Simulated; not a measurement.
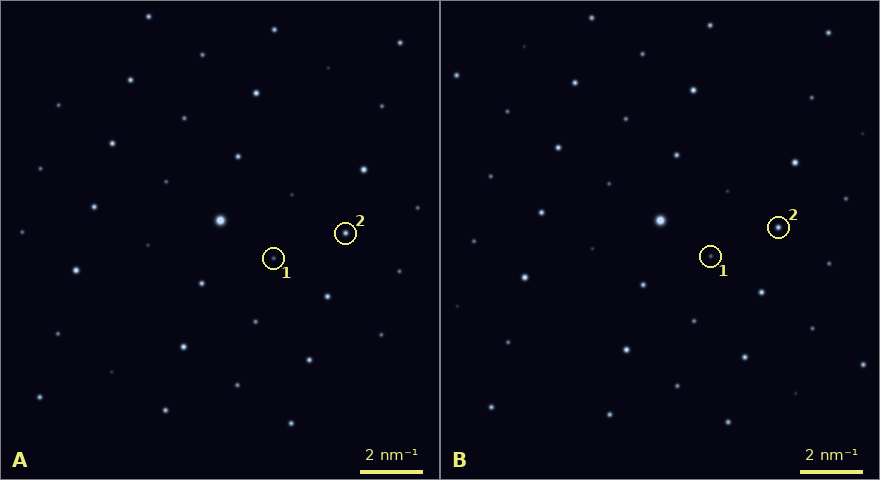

Kinematic electron diffraction patterns (200 kV, B = 0.5 Å², same scale) along [1-10] of the run's own cell, for the start and the end of one relaxation of Sn2Pt3Se2 with DFT, PAW plane waves, r2scan. k mesh 6×6×6. The start is a generated model structure, and the relaxation ends in the nearest stationary point of its symmetry, not necessarily the ground state. Spot 1 is -1 -1 1 and spot 2 is -2 -2 1 in both.

Start structure:

```
CELL_PARAMETERS angstrom
2.85720 4.94881 0.00000
-2.85720 4.94881 0.00000
0.00000 -3.29920 4.66739
ATOMIC_POSITIONS crystal
Pt 0.00000 0.00000 0.50000
Pt 0.50000 0.00000 0.50000
Pt 0.00000 0.50000 0.50000
Se 0.28300 0.28300 0.84900
Se 0.71700 0.71700 0.15100
Sn 0.50000 0.50000 0.50000
Sn 0.00000 0.00000 0.00000
```

> Which pattern belongs to the start structure, and which to the relaxed one?

A is the start: its cell gives d(1) = 4.666 Å, d(2) = 2.437 Å and an angle of 29.5°. B is the relaxed structure, with d(1) = 4.937 Å (+5.8 %), d(2) = 2.596 Å (+6.6 %) and 31.8°.

> Summarise the relaxation behind the change.

The volume changed by +12.4 % to 21.20 Å³ an atom; with the mean shift removed, the atoms moved by up to 0.07 Å relative to the cell; the space group stayed R-3m (No. 166); the free energy fell by 180 meV an atom. Relaxed cell: a = 6.105 Å, b = 6.105 Å, c = 5.792 Å, α = 121.80°, β = 121.80°, γ = 60.00°.

The run behind this (7 atoms in its input) took 3.9 min of wall time on 2 threads of Arm Neoverse V1, with a peak memory of 1.1 GiB. Command: `dft run input.yaml --threads 2 --pin off --max-ram 2560MiB --backend cpu --events-out ev --progress --plain --runs-dir out`. The host was shared with other jobs. The program was a development build.
